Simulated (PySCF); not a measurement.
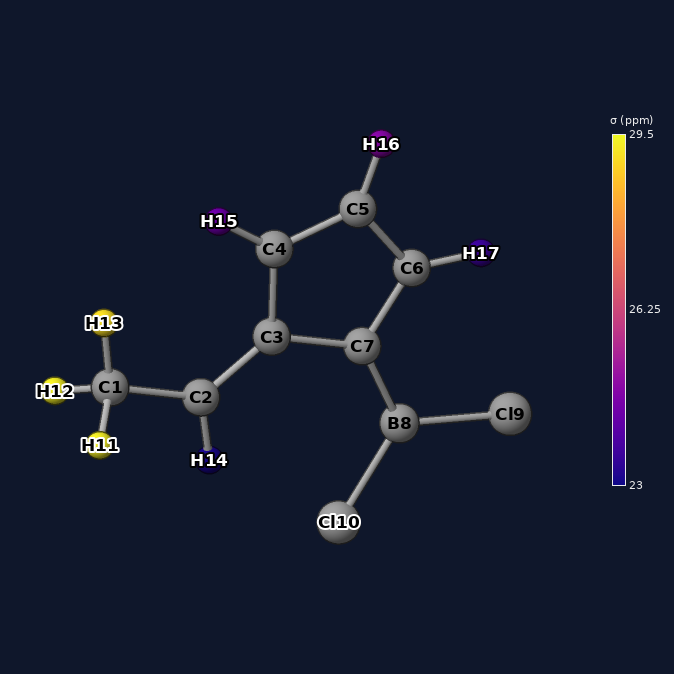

Atoms are coloured by their isotropic NMR shieldings (H only, the others grey). The geometry was computed by an optimisation with GFN2-xTB. No frequency run is at hand to confirm it as a minimum. Method: GIAO PBE0/pcSseg-1 NMR shielding, non-relativistic, gas phase (PySCF 2.14.0).

Which H atom is the most shielded (lowest chemical shift)?

H11, H12 (29.34 to 29.35 ppm).

Which H atom is the least shielded (highest chemical shift)?

H14 (23.12 ppm).

How wide is the range of H shifts?

6.23 ppm.

Give the isotropic NMR shieldings of the H atoms atom by atom.

```json
{"atom": "H11", "σ (ppm)": "29.35"}
{"atom": "H12", "σ (ppm)": "29.34"}
{"atom": "H13", "σ (ppm)": "29.08"}
{"atom": "H14", "σ (ppm)": "23.12"}
{"atom": "H15", "σ (ppm)": "24.32"}
{"atom": "H16", "σ (ppm)": "24.78"}
{"atom": "H17", "σ (ppm)": "23.58"}
```

The geometry is semi-empirical. Around B such bond lengths and angles can be off by a tenth of an ångström or more and by several degrees, and values that hang on the shape move with them.

Timing: the PBE0/pcSseg-1 NMR shielding run behind this (17 atoms in its input) took 72 s (wall time) on one thread of Arm Neoverse V1, with a peak memory of 0.97 GiB. The host was shared, so the time is rough.
